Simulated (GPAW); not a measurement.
# Where the electrons go in PbI₂

PbI₂ in the trigonal space group P3̄m1; a = 4.691 Å and c = 7.480 Å. Plotted is the density by PBE in GPAW (a 450 eV cutoff and 5 × 5 × 3 k-points) minus the superposed densities of free spherical atoms, in a plane that holds the shortest Pb–I distance. The geometry is the one relaxed with PBE. Green marks more electrons than in the free atoms, pink fewer; grey discs hide the 0.65 Å about each nucleus in or near the plane.

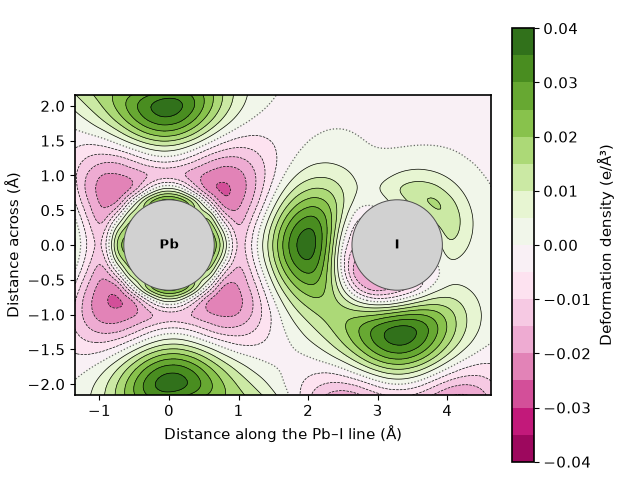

Pb and I are 3.28 Å apart. Along the line between them the deformation density peaks 1.26 Å from I, at 0.040 e/Å³; halfway it is 0.027 e/Å³. Summed over the region nearest to each atom, the charges are I −0.17 e and Pb +0.33 e (positive: electrons lost). Charges counted in this way are much smaller than oxidation numbers. In the whole cell, more than half an ångström from the nuclei, the deformation density runs from −0.033 to 0.040 e/Å³.

Unless a measurement is named, the values are calculated.

Cost of the run (GPAW, SCF and density, PBE, PbI2, 3 atoms, k-mesh 5×5×3, cutoff 450 eV): 27 s of wall time on 1 thread of Intel Xeon at 2.80GHz (Skylake/Cascade Lake), shared host.
